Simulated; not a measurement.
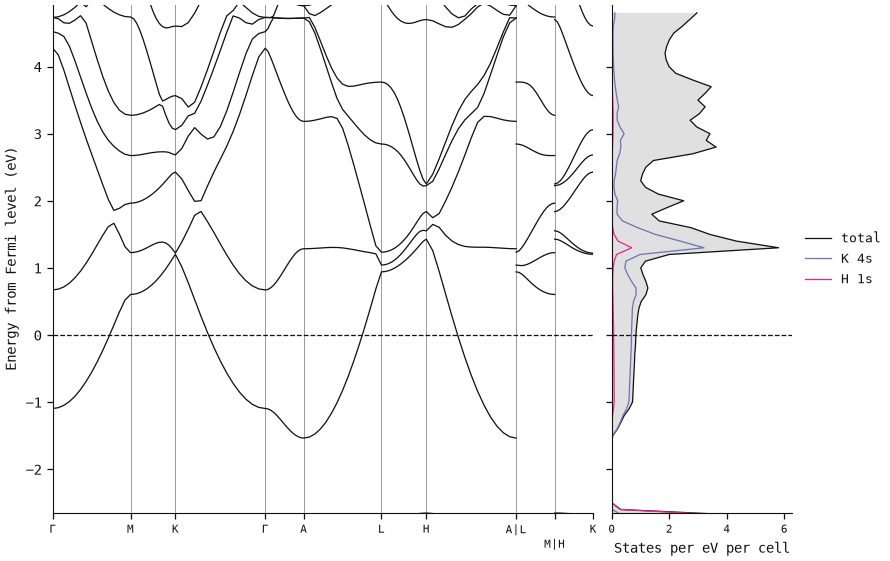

Band structure and density of states. Energies are counted from the Fermi level. The partial curves are projected on Löwdin-orthogonalised atomic shells; they sum to less than the total at higher energies, where shells without a projector contribute.

Question: What lattice type does the k path imply?

Answer: A hexagonal (primitive) lattice: the path Γ–M–K–Γ–A–L–H–A|L–M|H–K runs through the special points of its Brillouin zone.

System: K2H, space group P3m1 (No. 156), 3 atoms in the cell.

Space group P3m1 (No. 156). a = 4.457 Å, b = 4.457 Å, c = 7.785 Å, α = 90.00°, β = 90.00°, γ = 120.00°
```tsv
atom	site	symmetry	x	y	z
K	1b	3m.	0.3333	0.6667	0.0210
K	1c	3m.	0.6667	0.3333	0.4846
H	1b	3m.	0.3333	0.6667	0.3694
```

Computed with an electronic-structure code: DFT r2SCAN, scalar-relativistic, plane waves, PAW, no spin polarisation, 12×12×6 k mesh, 500 eV cutoff, Gaussian smearing of 0.1 eV.

Question: Does this material conduct, going by its bands?

Answer: A metal: 1 band crosses the Fermi level along this path.

Question: What is the density of states at the Fermi level?

Answer: The density of states at the Fermi level is about 0.84 per eV and cell (mean within 0.25 eV), or 0.28 per atom.

Question: Which states dominate at the Fermi level?

Answer: By projected weight, the states within 0.3 eV of the Fermi level are K 4s almost alone.

Question: On which lines of the path do bands cross the Fermi level?

Answer: Bands cross the Fermi level on Γ–M, K–Γ, A–L and H–A, and not on M–K, Γ–A, L–H, L–M and H–K.

The structure is an invented one, so it need not be a known or stable phase.

Cost: the r2SCAN single point behind this (3 atoms in its input) needed 66 s of wall time on one thread of Intel Xeon 6975P-C (Granite Rapids), with a peak memory of 0.88 GiB. Command: `dft run input.yaml --threads 1 --pin off --max-ram 2048MiB --backend cpu --events-out ev --progress --plain --runs-dir out`. The host was shared, and the program was a development build.
